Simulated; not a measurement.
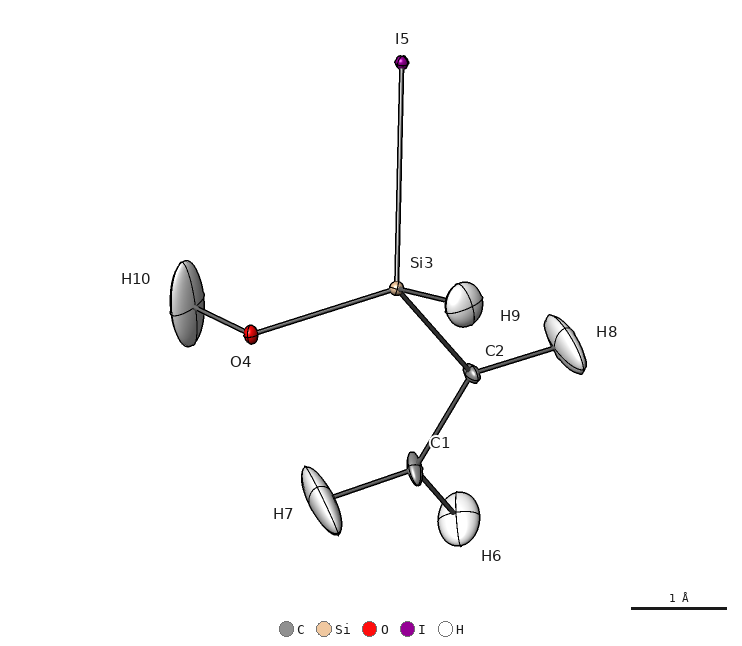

Displacement ellipsoids at the 50 % level, from the internal vibrations of the free molecule (harmonic, no overall translation or rotation; no half-axis is drawn under 0.075 Å). Vibrations computed with RKS PBE0-D4/def2-TZVP, core potentials on I. Temperature: 100 K.

Which atom moves most?

Answer. H10, with U_eq = 0.0493 Å².

Does H10 move more along its bond or across it?

Answer. Across it: the root-mean-square amplitude is 0.073 Å along the bond and up to 0.339 Å across, since bending and torsion are softer than stretching.

List U_eq and the three principal root-mean-square amplitudes for each kind of atom.

```json
{"atom": "C1", "U_eq (Å²)": "0.0078", "rms amplitudes (Å)": "0.041, 0.061, 0.134"}
{"atom": "C2", "U_eq (Å²)": "0.0044", "rms amplitudes (Å)": "0.042, 0.060, 0.088"}
{"atom": "Si3", "U_eq (Å²)": "0.0018", "rms amplitudes (Å)": "0.034, 0.037, 0.054"}
{"atom": "O4", "U_eq (Å²)": "0.0030", "rms amplitudes (Å)": "0.027, 0.062, 0.067"}
{"atom": "I5", "U_eq (Å²)": "0.00021", "rms amplitudes (Å)": "0.007, 0.010, 0.021"}
{"atom": "H6", "U_eq (Å²)": "0.0254", "rms amplitudes (Å)": "0.089, 0.146, 0.217"}
{"atom": "H7", "U_eq (Å²)": "0.0440", "rms amplitudes (Å)": "0.088, 0.154, 0.317"}
{"atom": "H8", "U_eq (Å²)": "0.0370", "rms amplitudes (Å)": "0.082, 0.147, 0.287"}
{"atom": "H9", "U_eq (Å²)": "0.0187", "rms amplitudes (Å)": "0.098, 0.149, 0.156"}
{"atom": "H10", "U_eq (Å²)": "0.0493", "rms amplitudes (Å)": "0.071, 0.166, 0.339"}
```

Timing: a run of the PBE0-D4/def2-TZVP vibrational analysis behind this (10 atoms in its input) took 2.5 min of wall time on 4 threads of Arm Neoverse V2. Launch command: `dft run in.yaml --threads 4 --pin off --events-out ev --progress --plain --max-ram 10444MiB`. The host was shared, so the time is rough. The program was a development build.
